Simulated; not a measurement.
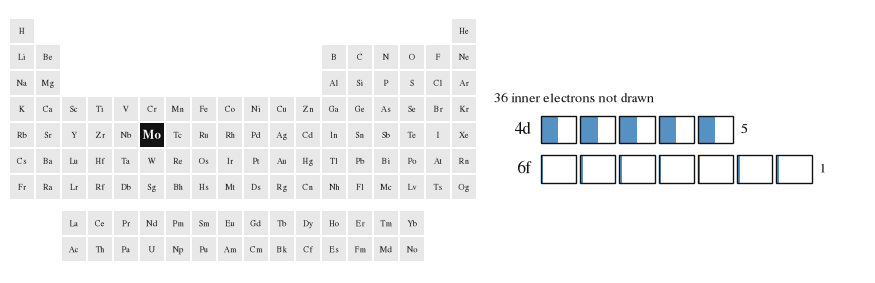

*Left, the place of molybdenum in the periodic table; right, the outer shells as the input fills them: a box for each of the 2l + 1 orbitals, shaded by the share of the shell that is filled, with the electron count at the right.*

Atomic calculation for Mo

System: Mo, configuration [Kr] 4d5 6f1.
Method: scalar-relativistic Kohn-Sham, r2SCAN, spin-polarised, spherical densities, finite nucleus (a radial solver).

### Input
```
Z 42
configuration [Kr] 4d5 6f1
relativity scalar-relativistic
functional r2scan,r2scan
spin polarised
nucleus finite rms 4.4091 fm
c 137.035999084
```

Energies in input and log are in hartree, lengths in bohr (the nuclear radius in fm).

Hardware: 1 CPU thread, shared host.

### The program's output
```
1s      1   1.0000        -730.24375641
2s      1   1.0000        -103.75254978
2p      1   3.0000         -92.67574928
3s      1   1.0000         -18.01225037
3p      1   3.0000         -14.34892707
3d      1   5.0000          -8.41022618
4s      1   1.0000          -2.68190156
4p      1   3.0000          -1.71562032
4d      1   5.0000          -0.39607583
6f      1   1.0000          -0.00985247
1s      2   1.0000        -730.24527316
2s      2   1.0000        -103.72579839
2p      2   3.0000         -92.65674063
3s      2   1.0000         -18.00424591
3p      2   3.0000         -14.33831753
3d      2   5.0000          -8.38910134
4s      2   1.0000          -2.55546849
4p      2   3.0000          -1.57021589
4d      2   0.0000          -0.50788112
6f      2   0.0000          -0.01461792
Etot -4049.1028315246103
Ekin 4175.040033099496
Encl -9750.142506311211
Eh 1650.027480669432
Exc -124.02783898232747
err 6.159011434866062e-05
it 170
```

### Outcome

```tsv
quantity	value
outcome	not converged
total energy	−4049.1028 hartree
kinetic energy	4175.0400 hartree
electron–nucleus energy	−9750.1425 hartree
Hartree energy	1650.0275 hartree
exchange–correlation energy	−124.027839 hartree
SCF iterations	170
wall time	2.6 s
```

### What went wrong

The run did not meet its convergence test in 170 iterations, so its last values are not results. This is an excited configuration.
